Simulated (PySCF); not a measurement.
**Single-point calculation of CuH**

The run: single-point calculation of CuH. Method and program: RKS-based PBE0, Cu def2-TZVP, H def2-TZVP; non-relativistic Hamiltonian; density fitting (PySCF 2.14.0).

The geometry comes from this level: PBE0.

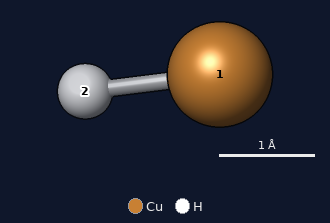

*The input geometry (ball-and-stick view, seen at a tilt; atoms are numbered from 1 in the order of the input). Sticks mark near contacts.*

Bond lengths as drawn: Cu–H 1.49 Å.

## The input
```python
from pyscf import gto, scf, dft
mol = gto.M(atom='''
Cu    -0.000000     0.000000    -0.023409
H      0.000000    -0.000000     1.461702''',
    basis={'Cu': 'def2-TZVP', 'H': 'def2-TZVP'},
    charge=0, spin=0)
mf = dft.RKS(mol, xc='PBE0')
mf.grids.atom_grid = (75, 302)
aux = {'Cu': 'def2-universal-JKFIT', 'H': 'def2-universal-JKFIT'}
mf = mf.density_fit(auxbasis=aux)
mf.conv_tol = 1e-09
mf.diis_space = 10
mf.max_cycle = 60
mf.verbose = 4
mf.kernel()
```

The script is an equivalent of the set-up of the self-consistent field. The run itself was carried out by a driver, which started from the orbitals of the step before it where there was one and computed the further properties.

Hardware: 4 threads of Arm Neoverse V1, 112 GiB of memory available, shared host.

Launched with:
```bash
OMP_NUM_THREADS=4 python axn.py task.json out
```

## Log
```
init E= -1640.83825844715
  HOMO = -0.244443174928585  LUMO = -0.067838742125379  gap/eV = 4.80565
cycle= 1 E= -1640.83825844596  delta_E= 1.19e-09  |g|= 0.000132  |ddm|= 4.55e-05
  HOMO = -0.24442181106486  LUMO = -0.0678324029355348  gap/eV = 4.80524
cycle= 2 E= -1640.83825843607  delta_E= 9.89e-09  |g|= 0.000379  |ddm|= 0.000132
  HOMO = -0.244437697479586  LUMO = -0.0678371894442362  gap/eV = 4.80554
cycle= 3 E= -1640.83825844731  delta_E= -1.12e-08  |g|= 1.02e-06  |ddm|= 9.85e-05
  HOMO = -0.244437703651383  LUMO = -0.0678371663837112  gap/eV = 4.80555
cycle= 4 E= -1640.83825844731  delta_E= 2.5e-12  |g|= 1.43e-07  |ddm|= 8.21e-07
  HOMO = -0.244437669251321  LUMO = -0.0678371532919595  gap/eV = 4.80554
Extra cycle  E= -1640.83825844731  delta_E= -3.41e-12  |g|= 4.44e-07  |ddm|= 1.72e-07
converged SCF energy = -1640.83825844731
```

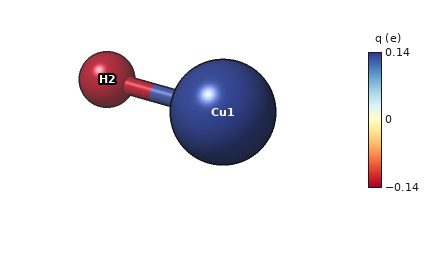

*Mulliken charges, as the colour of each atom (ball-and-stick view, seen at a tilt; atoms are numbered from 1 in the order of the input; Mulliken charges depend strongly on the basis).*

By element: Cu +0.13 and H −0.13 e.

## Key numbers

- outcome: converged
- total energy: −1640.838258 hartree
- HOMO: −6.65 eV
- LUMO: −1.85 eV
- dipole moment: 2.74 D
- wall time: 0.8 s (CPU time 1.5 s)
- peak memory: 0.45 GiB
